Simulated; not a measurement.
## Electronic structure of AlClF2 in real space

Input file:

```
crystal:
  periodic: [false, false, false]
  atoms:
    - { symbol: Al, position_ang: [0.0, 0.0, 0.0] }
    - { symbol: F, position_ang: [0.0, 0.0, 1.69] }
    - { symbol: F, position_ang: [1.4635, 0.0, -0.845] }
    - { symbol: Cl, position_ang: [-1.9312, 0.0, -1.115] }
basis:
  gaussian: { orbitals: def2-SVP }
hamiltonian:
  xc: pbe
  dispersion: d4
relax:
  f_tol: 0.02
  max_steps: 40
output:
  orbitals: {}
```

Command:

```sh
dft run input.yaml --threads 1 --pin off --max-ram 2048MiB --backend cpu --events-out ev --progress --plain --runs-dir out
```

The fields are those of the run's last geometry, not of the input's.

All numbers below come from RKS PBE-D4/def2-SVP.

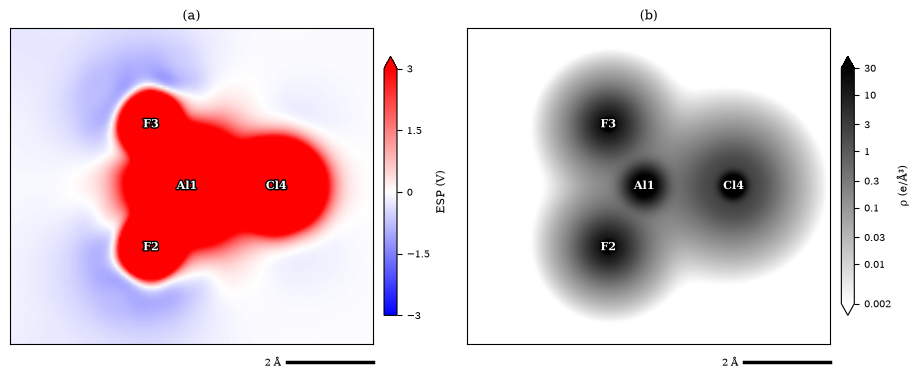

Figure 1. (a) molecular electrostatic potential; (b) total electron density on the molecular plane.

Q: Interpret the plot.

A:
- Atoms in the plane: Al, F and Cl.
- Al–F (1.66 Å): ρ is about 0.79 e/Å³ halfway.
- Al–Cl (2.08 Å): ρ is about 0.72 e/Å³ halfway.
- In this plane, outside the dense part of the molecule, the potential is most negative (−1.2 V) near F2 and F3.

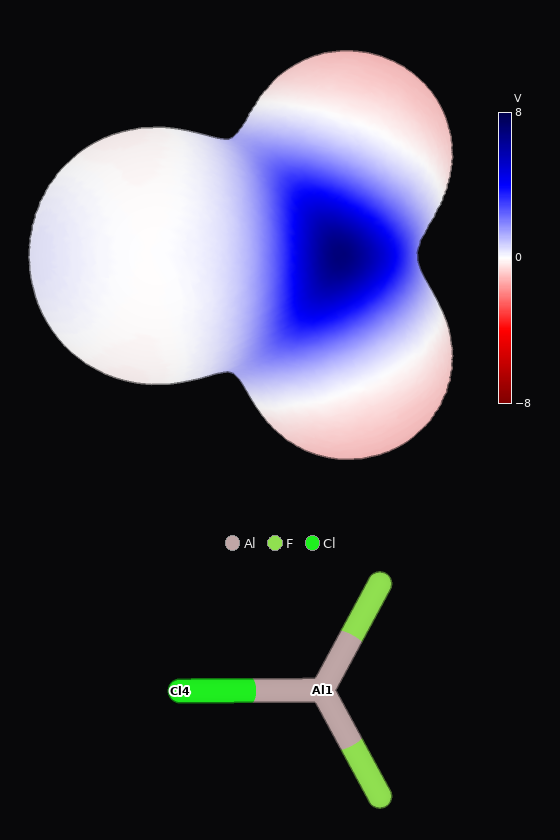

Figure 2. The molecular electrostatic potential painted on the density surface at 0.004 e/bohr³, seen at a tilt; the colour scale runs from red (negative) to blue (positive). The bare structure is drawn below in the same view.

Q: Describe the electrostatic potential map.

A: The most negative region (about −1.0 V) lies over F2 and F3, the most positive (about +6.7 V) over Al1.

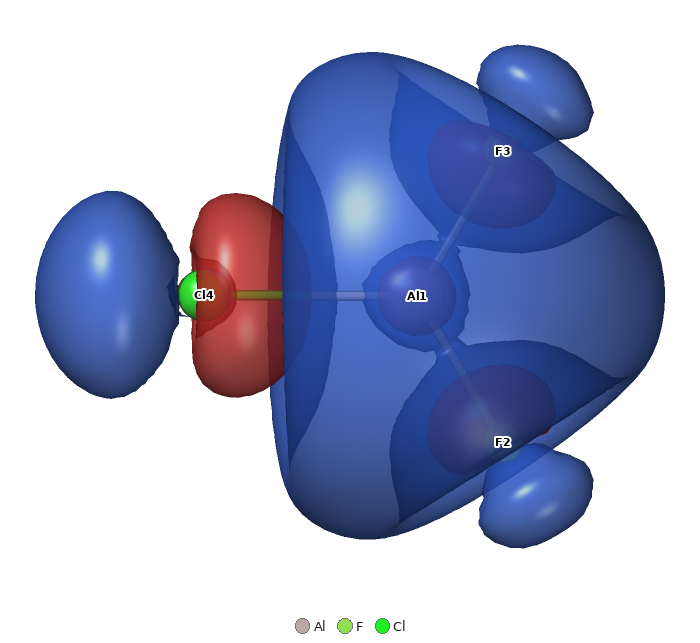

Figure 3. The LUMO at ±0.06 Å⁻³ᐟ² (red and blue are the two phases), seen across its widest extent.

Q: Describe this orbital and give its energy.

A: It lies mainly on Al1 (about 65 %), Cl4 (about 15 %), F2 (about 10 %) and F3 (about 10 %); it is symmetric in the molecular plane (an in-plane orbital: σ, lone-pair or in-plane π type). Its energy is −2.21 eV.

The PBE-D4/def2-SVP relaxation behind this (4 atoms in its input) took 5.4 s of wall time on one thread of Intel Xeon 6975P-C (Granite Rapids), with a peak memory of 0.13 GiB. The host was shared, and the program was a development build.
